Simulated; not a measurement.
# Cu4Sn: one candidate of a structure search, part 3 of 3

The task: take a trial cell of Cu4Sn to zero force and stress.

DFT PBE, scalar-relativistic, plane waves, PAW. Earlier steps stand in the parts before.

### 4 Final relaxation

The end of the coarse run is made exact in the group found at a tolerance of 0.06 Å and reduced to its primitive cell.

Contents of input.yaml:

```yaml
crystal:
  lattice:
    - [-2.8915342343, 2.8915342343, 2.8915342343]
    - [2.8915342343, -2.8915342343, 2.8915342343]
    - [2.8915342343, 2.8915342343, -2.8915342343]
  atoms:
    - { symbol: Cu, position: [0.5, 0.5, 0.5] }
    - { symbol: Cu, position: [0.5, 0.0, 0.0] }
    - { symbol: Cu, position: [0.0, 0.0, 0.5] }
    - { symbol: Cu, position: [0.0, 0.5, 0.0] }
    - { symbol: Sn, position: [0.0, 0.0, 0.0] }
basis:
  ecutwfc: 420
kpoints:
  mp_grid: { grid: [10, 10, 10] }
hamiltonian:
  xc: pbe
scf:
  occupations: { method: gaussian, width: 0.1 }
output:
  forces: true
  stress: true
  eigenvalues: true
  write_density: true
  write_potential: true
  elf: true
  volumetric_format: npy
relax:
  adjacent_minimum: "off"
  f_tol: 0.01
  max_steps: 80
  cell: { stress_tol: 0.05 }
```

On the command line:

```
$ dft run input.yaml --threads 1 --pin off --max-ram 2560MiB --backend cpu --events-out ev --progress --plain --runs-dir out
```

The log of the run:

```text
Warning: RAYON_NUM_THREADS=1 ignored (pool sized by the plan → 1); use --threads N
Engine: dft, x86_64-unknown-linux-gnu
Pseudopotentials: kind: paw
Pseudopotential: Cu, paw, valence charge 19, recommended cutoff 420 eV (normal), Cu.paw
Pseudopotential: Sn, paw, valence charge 14, recommended cutoff 420 eV (normal), Sn.paw
Functional definition: PBE
  parameter kappa = 0.804
  parameter beta = 0.06672455060314922
  exchange = pbe_x(kappa = kappa, mu = beta*pi^2/3)
  correlation = pbe_c(beta = beta)
Crystal: 5 atoms, lattice volume = 96.704 Å³
Basis set: ecut = 420 eV, 1865 PW (Γ), exchange–correlation on 72×72×72 points (8 copies of the dense FFT grid, shifted against one another)
Bands: 54, of which v1, the nominal top of the filled ones, is band 45 counted from 1 (44 counted from 0)
Symmetry: 48 space group operations
Space group: Im-3m (ITA 229), of the structure as read, at distance tolerance 4.6e-5 Å
k-points: 47 of 1000
Non-local potential: Cu, projectors of the file, l = 0: 3, l = 1: 2, l = 2: 3, l = 3: 1
Non-local potential: Sn, projectors of the file, l = 0: 2, l = 1: 2, l = 2: 2, l = 3: 2
PAW form: soft (Blöchl's): semilocal exchange-correlation on the pseudo side does not see the compensation charge
PAW one-centre angular grid: Cu, 590 points (default); XC on 64 Gauss nodes
PAW one-centre angular grid: Sn, 590 points (default); XC on 64 Gauss nodes
Initial density: superposition of atomic densities (neutral atoms: chi_scale 0, normalization atom), corrected by the library's trained network
Initial wavefunctions: pseudopotential atomic-orbital guess
Functional: x = pbe(κ = 0.804, μ = 0.2195149727645171), c = pbe(β = 0.06672455060314922)
SCF iter   1: F=—  HF=-32522.279331 eV  |F-HF|=—  |Δ(HF+E_count)|=         —  Δρ=8.92e-3  dr2=5.20e-2  ethr=1.77e-3  ⟨swp⟩=6.1  Hψ=9721  notcnv=0  defer=12
preconditioner: auto → Resta (q_TF=auto, 2.696 Å⁻¹)  ε∞=7.9  [insulator: Δε(μ)=0.192 eV  Ē_g=10.914 eV  σ=0.100 eV  W_gap=0.76  n_scr=42 (ndim 8)  ℏωp=28.8 eV  f_vac=0.089  D(μ)=0.40/eV (n_scr^D=0)  ε∞_Penn≈7.9]
SCF iter   2: F=—  HF=-32522.278325 eV  |F-HF|=—  |Δ(HF+E_count)|=   1.01e-3  Δρ=6.42e-3  dr2=1.87e-2  ethr=5.78e-5  ⟨swp⟩=2.0  Hψ=4269  notcnv=0  defer=149
SCF iter   3: F=—  HF=-32522.271321 eV  |F-HF|=—  |Δ(HF+E_count)|=   7.00e-3  Δρ=1.77e-3  dr2=3.01e-3  ethr=2.08e-5  ⟨swp⟩=2.4  Hψ=4341  notcnv=0  defer=149
SCF iter   4: F=—  HF=-32522.270624 eV  |F-HF|=—  |Δ(HF+E_count)|=   6.97e-4  Δρ=3.78e-4  dr2=1.71e-4  ethr=3.34e-6  ⟨swp⟩=2.1  Hψ=2901  notcnv=0  defer=149
SCF iter   5: F=—  HF=-32522.270675 eV  |F-HF|=—  |Δ(HF+E_count)|=   5.08e-5  Δρ=1.92e-4  dr2=2.09e-5  ethr=1.90e-7  ⟨swp⟩=2.0  Hψ=3751  notcnv=0  defer=149
SCF iter   6: F=—  HF=-32522.270660 eV  |F-HF|=—  |Δ(HF+E_count)|=   1.49e-5  Δρ=3.53e-5  dr2=1.46e-6  ethr=2.33e-8  ⟨swp⟩=2.0  Hψ=3477  notcnv=0  defer=149
SCF iter   7: F=—  HF=-32522.270660 eV  |F-HF|=—  |Δ(HF+E_count)|=   7.88e-7  Δρ=2.83e-5  dr2=7.22e-7  ethr=1.62e-9  ⟨swp⟩=2.0  Hψ=3457  notcnv=0  defer=149
SCF iter   8: F=-32522.270661 eV  HF=-32522.270661 eV  |F-HF|=3.71e-8  |Δ(HF+E_count)|=   1.41e-7  Δρ=5.25e-6  dr2=2.35e-8  ethr=1.11e-10  ⟨swp⟩=11.2  Hψ=18709  notcnv=0
SCF 1 converged in 8 iterations: F = -32522.270661 eV  dr2 = 2.35e-8
relax step   1: F+E_penalty+E_count = -32522.27066064 eV  Δ(F+E_penalty+E_count) = +0.000e0 eV  max|allowed force component| = 2.467e-29 eV/Å  Δτ_max = 0.0000 Å  P = +0.075 GPa  Ω = 96.704 Å³  (8 SCF iters, dr2 threshold 1.00e-7 eV, accepted)
Crystal: 5 atoms, lattice volume = 96.796 Å³
Initial density: handed on by an earlier stage of this run
Initial wavefunctions: those handed on with the density
iter 1 solved again at ethr=3.87e-8 eV; its pass at ethr=3.10e-3 eV (dr2=3.48e-5 eV) is discarded
SCF iter   1: F=—  HF=-32522.270643 eV  |F-HF|=—  |Δ(HF+E_count)|=         —  Δρ=2.37e-4  dr2=3.89e-5  ethr=3.87e-8  ⟨swp⟩=2.0  Hψ=10009  notcnv=0
preconditioner: auto → Resta (q_TF=auto, 2.695 Å⁻¹)  ε∞=8.0  [insulator: Δε(μ)=0.155 eV  Ē_g=10.852 eV  σ=0.100 eV  W_gap=0.70  n_scr=42 (ndim 8)  ℏωp=28.7 eV  f_vac=0.090  D(μ)=0.44/eV (n_scr^D=0)  ε∞_Penn≈8.0]
SCF iter   2: F=—  HF=-32522.270661 eV  |F-HF|=—  |Δ(HF+E_count)|=   1.79e-5  Δρ=1.88e-4  dr2=1.54e-5  ethr=3.87e-8  ⟨swp⟩=2.2  Hψ=3794  notcnv=0
SCF iter   3: F=—  HF=-32522.270633 eV  |F-HF|=—  |Δ(HF+E_count)|=   2.84e-5  Δρ=3.56e-5  dr2=1.45e-6  ethr=1.71e-8  ⟨swp⟩=2.0  Hψ=4182  notcnv=0
SCF iter   4: F=—  HF=-32522.270638 eV  |F-HF|=—  |Δ(HF+E_count)|=   5.38e-6  Δρ=1.50e-5  dr2=8.65e-8  ethr=1.61e-9  ⟨swp⟩=2.0  Hψ=3415  notcnv=0
SCF iter   5: F=-32522.270638 eV  HF=-32522.270638 eV  |F-HF|=2.73e-9  |Δ(HF+E_count)|=   7.61e-8  Δρ=1.97e-6  dr2=3.95e-9  ethr=1.57e-11  ⟨swp⟩=7.9  Hψ=15033  notcnv=0
SCF 2 converged in 5 iterations: F = -32522.270638 eV  dr2 = 3.95e-9
relax step   2: F+E_penalty+E_count = -32522.27063802 eV  Δ(F+E_penalty+E_count) = +2.263e-5 eV  max|allowed force component| = 4.312e-29 eV/Å  Δτ_max = 0.0000 Å  P = +0.012 GPa  Ω = 96.796 Å³  energy of the carried Pulay correction = -4.758e-5 eV  (5 SCF iters, dr2 threshold 1.41e-8 eV, accepted)
Initial wavefunctions: pseudopotential atomic-orbital guess (no wavefunctions were taken with the density)
iter 1 solved again at ethr=6.06e-8 eV; its pass at ethr=3.10e-3 eV (dr2=5.45e-5 eV) is discarded
SCF iter   1: F=—  HF=-32522.270664 eV  |F-HF|=—  |Δ(HF+E_count)|=         —  Δρ=1.91e-6  dr2=3.59e-9  ethr=6.06e-8  ⟨swp⟩=3.7  Hψ=16344  notcnv=0
eigensolver tolerance schedule: the retry pair's looser diagonalisation over-reported the residual by 15205.60 of it (diagonalisation noise at 0.42 of the residual, at the tolerance the schedule requests for it); recorded, not acted on — ethr = c·dr2/N_el stays at c = 1.0e-1
preconditioner: auto → Resta (q_TF=auto, 2.695 Å⁻¹)  ε∞=8.0  [insulator: Δε(μ)=0.155 eV  Ē_g=10.851 eV  σ=0.100 eV  W_gap=0.69  n_scr=42 (ndim 8)  ℏωp=28.7 eV  f_vac=0.090  D(μ)=0.44/eV (n_scr^D=0)  ε∞_Penn≈8.0]
SCF iter   2: F=—  HF=-32522.270657 eV  |F-HF|=—  |Δ(HF+E_count)|=   7.48e-6  Δρ=1.52e-6  dr2=1.49e-9  ethr=3.98e-12  ⟨swp⟩=3.2  Hψ=6086  notcnv=0
SCF iter   3: F=—  HF=-32522.270657 eV  |F-HF|=—  |Δ(HF+E_count)|=  4.37e-10  Δρ=1.06e-6  dr2=1.05e-9  ethr=1.65e-12  ⟨swp⟩=2.0  Hψ=3901  notcnv=0
SCF iter   4: F=—  HF=-32522.270657 eV  |F-HF|=—  |Δ(HF+E_count)|=  1.46e-11  Δρ=8.42e-7  dr2=3.81e-10  ethr=1.16e-12  ⟨swp⟩=2.0  Hψ=3596  notcnv=0
SCF iter   5: F=-32522.270657 eV  HF=-32522.270657 eV  |F-HF|=0.00e0  |Δ(HF+E_count)|=  2.18e-11  Δρ=2.70e-7  dr2=4.63e-11  ethr=1.00e-12  ⟨swp⟩=5.3  Hψ=12584  notcnv=0
SCF 3 converged in 5 iterations: F = -32522.270657 eV  dr2 = 4.63e-11
relax step   3: F+E_penalty+E_count = -32522.27065675 eV  Δ(F+E_penalty+E_count) = -1.873e-5 eV  max|allowed force component| = 2.440e-29 eV/Å  Δτ_max = 0.0000 Å  P = +0.012 GPa  Ω = 96.796 Å³  stress off target by 1.22e-2 GPa  SCF on the basis re-selected at this cell (its energy is not comparable with the rows above)  (5 SCF iters)
basis re-selected at this cell: Δ(F+E_penalty+E_count) = -1.873e-5 eV, ΔP = +0.000 GPa vs the last step (what re-selecting the basis moved, of the pressure what is left beyond the Pulay correction that the steps carried, after the strain that the cell walked since its last selection, with what the two solves' SCF thresholds leave and, on support functions, any second-order correction that the steps lacked; it is no measure of the basis error at this ecutwfc). This SCF's stress stands 1.22e-2 GPa from its target on what of the cell is left free (relax.cell.stress_tol is 5.00e-2 GPa) and its largest allowed force component is 2.44e-29 eV/Å (relax.f_tol is 1.00e-2 eV/Å): within both
SCF converged after 5 iterations
Free energy (F): -32522.270657 eV
Harris-Foulkes:  -32522.270657 eV  (|F-HF|=0.00e0)
Internal energy: -32522.268473 eV  (E = F + TS)
E sigma→0 (E₀):  -32522.269565 eV
Entropy (-TS):   -0.002183 eV (-0.437 meV/atom)
Fermi energy:    9.766903 eV
--- Per-component energies (eV) ---
  E_band       = -2002.483740
  E_kinetic    = 1387.764568
  E_local      = -21354.071391  (includes V_loc(G=0)·N_el)
  E_nonlocal   = 1556.293050
  E_hartree    = 9586.756011
  E_xc         = -733.035444
  E_vxc        = -548.156364  (∫ρ·V_xc dr)
  E_paw        = -10817.966699  (= ΣΔE_a)
  E_vpaw       = -2217.827421  (= ΣTr[D̂ρ^β])
  E_aug_tail   = 0.000969  (compensation charges beyond the density's cutoff)
  E_ewald      = -12148.009536
  E_smearing   = -0.002183  (= −TS)
  E_closure    = -0.000000  (closes the sum)
  Σ components = -32522.270657   (vs F -32522.270657, Δ=0.00e0)
--- Forces (eV/Å), atoms counted from 1 ---
  atom   1  Cu     0.00000000    -0.00000000    -0.00000000
  atom   2  Cu     0.00000000    -0.00000000    -0.00000000
  atom   3  Cu     0.00000000    -0.00000000    -0.00000000
  atom   4  Cu     0.00000000    -0.00000000    -0.00000000
  atom   5  Sn     0.00000000     0.00000000    -0.00000000
  max |Σ_I F_I| component: 1.63e-28 eV/Å
--- Stress (GPa, compression-positive) ---
        0.012242       0.000000       0.000000
       -0.000000       0.012242       0.000000
        0.000000       0.000000       0.012242
  P = ⅓ Tr σ = 0.0122 GPa (0.122 kbar)
--- Band table (eV; the first three rows and the last of 47) ---
  k-point 0: bands = ["-102.0900", "-102.0885", "-102.0885", "-102.0885", "-59.6149", "-59.6149", "-59.6149", "-59.6050", "-59.4217", "-59.4217", "-59.4217", "-59.4141", "-59.4141", "-59.4141", "-59.4088", "-59.4088", "-11.0217", "-11.0217", "-11.0217", "-10.9178", "-10.9178", "0.4194", "6.2845", "6.8873", "6.8873", "7.1560", "7.1560", "7.1560", "7.1968", "7.1968", "7.7450", "7.7450", "7.7450", "7.9494", "7.9494", "7.9494", "8.1910", "8.1910", "8.1910", "8.4401", "8.4401", "8.4401", "8.6148", "8.6148", "8.6148", "12.4507", "12.7623", "12.7623", "12.7623", "13.0473", "13.0473", "13.0473", "16.8151", "16.8151"]
  k-point 1: bands = ["-102.0899", "-102.0886", "-102.0886", "-102.0886", "-59.6149", "-59.6149", "-59.6146", "-59.6053", "-59.4216", "-59.4216", "-59.4214", "-59.4143", "-59.4143", "-59.4140", "-59.4091", "-59.4089", "-11.0216", "-11.0205", "-11.0193", "-10.9176", "-10.9176", "0.4870", "6.2919", "6.8752", "6.8841", "7.0591", "7.0809", "7.1803", "7.2127", "7.2140", "7.6243", "7.6327", "7.7417", "7.8665", "7.9119", "7.9487", "8.1681", "8.1800", "8.1836", "8.2804", "8.3266", "8.4059", "8.5167", "8.8598", "8.8881", "11.9853", "12.0884", "12.7717", "12.7906", "13.2866", "13.8593", "13.9180", "17.0306", "17.1985"]
  k-point 2: bands = ["-102.0898", "-102.0887", "-102.0886", "-102.0886", "-59.6149", "-59.6148", "-59.6139", "-59.6060", "-59.4212", "-59.4212", "-59.4205", "-59.4147", "-59.4147", "-59.4136", "-59.4100", "-59.4093", "-11.0214", "-11.0173", "-11.0130", "-10.9171", "-10.9170", "0.6801", "6.1499", "6.7218", "6.8009", "6.8386", "6.9899", "7.2520", "7.2595", "7.2654", "7.4607", "7.5339", "7.6991", "7.7309", "7.8891", "7.9501", "8.1012", "8.1251", "8.1559", "8.1601", "8.2499", "8.3091", "8.3409", "9.1806", "9.1874", "11.2512", "11.4916", "12.9151", "13.4699", "13.9840", "14.7751", "15.0977", "17.6403", "18.1457"]
  k-point 46: bands = ["-102.0893", "-102.0893", "-102.0893", "-102.0879", "-59.6200", "-59.6101", "-59.6101", "-59.6101", "-59.4228", "-59.4228", "-59.4169", "-59.4169", "-59.4169", "-59.4097", "-59.4097", "-59.4097", "-10.9953", "-10.9953", "-10.9953", "-10.9143", "-10.9143", "2.3055", "4.9743", "4.9743", "4.9743", "7.1164", "7.1164", "7.1164", "7.2150", "7.2150", "7.2150", "7.6674", "7.6674", "7.6674", "7.8805", "7.9224", "7.9224", "7.9224", "8.2334", "8.2334", "8.4756", "8.4756", "9.3023", "9.3023", "9.3023", "9.3219", "9.3219", "15.3365", "15.3365", "15.3365", "17.7930", "17.8397", "17.8397", "17.8397"]
--- Relaxed structure (2 steps of the walk, 2 accepted, 1 SCFs on fresh bases) ---
  F+E_penalty+E_count = -32522.27065675 eV   max|allowed force component| = 2.440e-29 eV/Å   (the final SCF, on the basis selected at the relaxed cell)
  cell:  # Å, volume = 96.7962 Å³
    - [-2.892451467012585, 2.892451467012585, 2.892451467012585]
    - [2.892451467012585, -2.892451467012585, 2.892451467012585]
    - [2.892451467012585, 2.892451467012585, -2.892451467012585]
  atoms:
    - { symbol: Cu, position: [0.5, 0.5, 0.5] }
    - { symbol: Cu, position: [0.5, 0.0, 0.0] }
    - { symbol: Cu, position: [0.0, 0.0, 0.5] }
    - { symbol: Cu, position: [0.0, 0.5, 0.0] }
    - { symbol: Sn, position: [1.2033277134193436e-37, 2.0597501400871646e-38, 1.127442181942448e-37] }
```

Run time: 53 s. Hardware: 1 thread of Intel Xeon at 2.70GHz, shared host; peak memory 0.53 GiB.

Relaxation path:

```csv
step,energy from step 1 (eV/cell),largest force component (eV/Å),pressure (GPa),volume (Å³)
1,0.0000,0.0000,0.08,96.70
2,0.0000,0.0000,0.01,96.80
3,0.0000,0.0000,0.01,96.80
```

Step 1 is the start. Step 3 repeats the geometry before it on a plane-wave basis chosen anew for that cell, so its energy need not be comparable with the rows above.

Lengths and angles in the start's conventional setting:

|  | before | after | change |
| --- | --- | --- | --- |
| a (Å) | 5.783 | 5.785 | 0.0 % |
| b (Å) | 5.783 | 5.785 | 0.0 % |
| c (Å) | 5.783 | 5.785 | 0.0 % |
| volume (Å³/atom) | 19.34 | 19.36 | +0.1 % |
| shortest distance (Å) | 2.504 | 2.505 | 0.0 % |
| space group (0.01 Å) | Im-3m | Im-3m | same |

The run keeps the 48 symmetry operations of the start, so it could not have lowered the symmetry.

The maps below are laid out on this run's own conventional cell (a, b, c = 5.785, 5.785, 5.785 Å).

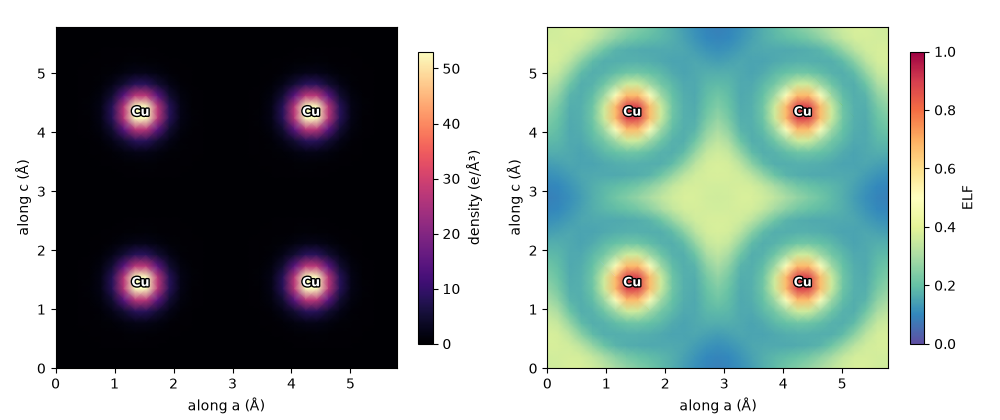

Density (left) and ELF (right) in a lattice plane of the grid's cell (edges 5.78 and 5.78 Å, at 0.250 of the third edge), which holds Cu. Only atoms in the plane are labelled. Both are smooth fields of the valence electrons: close to the nuclei they are not physical.

### 5 Changed: occupations.method cold, occupations.width 0.005, eigensolver.kind davidson

Contents of input.yaml:

```yaml
crystal:
  lattice:
    - [-2.892451467, 2.892451467, 2.892451467]
    - [2.892451467, -2.892451467, 2.892451467]
    - [2.892451467, 2.892451467, -2.892451467]
  atoms:
    - { symbol: Cu, position: [0.5, 0.5, 0.5] }
    - { symbol: Cu, position: [0.5, 0.0, 0.0] }
    - { symbol: Cu, position: [0.0, 0.0, 0.5] }
    - { symbol: Cu, position: [0.0, 0.5, 0.0] }
    - { symbol: Sn, position: [0.0, 0.0, 0.0] }
basis:
  ecutwfc: 420
kpoints:
  mp_grid: { grid: [10, 10, 10] }
hamiltonian:
  xc: pbe
scf:
  occupations: { method: cold, width: 0.005 }
  eigensolver: { kind: davidson }
output:
  forces: true
  eigenvalues: true
  stress: true
```

On the command line:

```
$ dft run input.yaml --threads 1 --pin off --max-ram 2560MiB --backend cpu --events-out ev --progress --plain --runs-dir out
```

The log of the run (excerpt; [...] marks lines left out):

```text
Warning: RAYON_NUM_THREADS=1 ignored (pool sized by the plan → 1); use --threads N
[...]
[... 4 set-up lines as earlier in the session ...]
[...]
Crystal: 5 atoms, lattice volume = 96.796 Å³
[...]
  atom   2  Cu     0.00000000    -0.00000000    -0.00000000
  atom   3  Cu     0.00000000    -0.00000000     0.00000000
  atom   4  Cu     0.00000000    -0.00000000    -0.00000000
  atom   5  Sn     0.00000000    -0.00000000     0.00000000
[...]
--- Stress (GPa, compression-positive) ---
        0.014324      -0.000000      -0.000000
        0.000000       0.014324       0.000000
       -0.000000       0.000000       0.014324
  P = ⅓ Tr σ = 0.0143 GPa (0.143 kbar)
--- Band table (eV; the first three rows and the last of 47) ---
[...]
```

It took 35 s on 1 thread of Intel Xeon at 2.70GHz, shared host; peak memory 0.49 GiB.

```
    run     ending        energy change  pressure (GPa)  gap (eV)  force (eV/Å)  cycles  time
 step 4  converged                    0             0.0      0.00          0.00       -  53 s
variant  converged  +0.1 meV/atom (σ→0)             0.0      0.00          0.00      10  35 s
```

Changing the smearing and solver leaves the energy as it was (+0.1 meV/atom).

### 6 Summary of results

What follows sums up all 3 parts. Changes of volume or cell count from the first structure of part 1.

| quantity | value |
| --- | --- |
| symmetry at the end (tolerance 0.05 Å) | space group Im-3m (No. 229) |
| conventional cell | a = 5.785 Å, b = 5.785 Å, c = 5.785 Å, α = 90.00°, β = 90.00°, γ = 90.00° |
| volume | 19.36 Å³/atom |
| energy over the elements, grey Sn | +0.53 eV/atom |
| gap on the mesh | none (metal) |

In words: The symmetry goes from space group I-43m (No. 217) to space group Im-3m (No. 229), and the volume per atom shrinks by 2.8 % from the first guess. The formation energy is positive, so the separate elements lie lower. No finished test with a distortion of lower symmetry is shown, so the end may be a saddle point. Where forces pass 15 eV/Å atoms stand far too close, the PAW spheres overlap strongly and those numbers are rough.
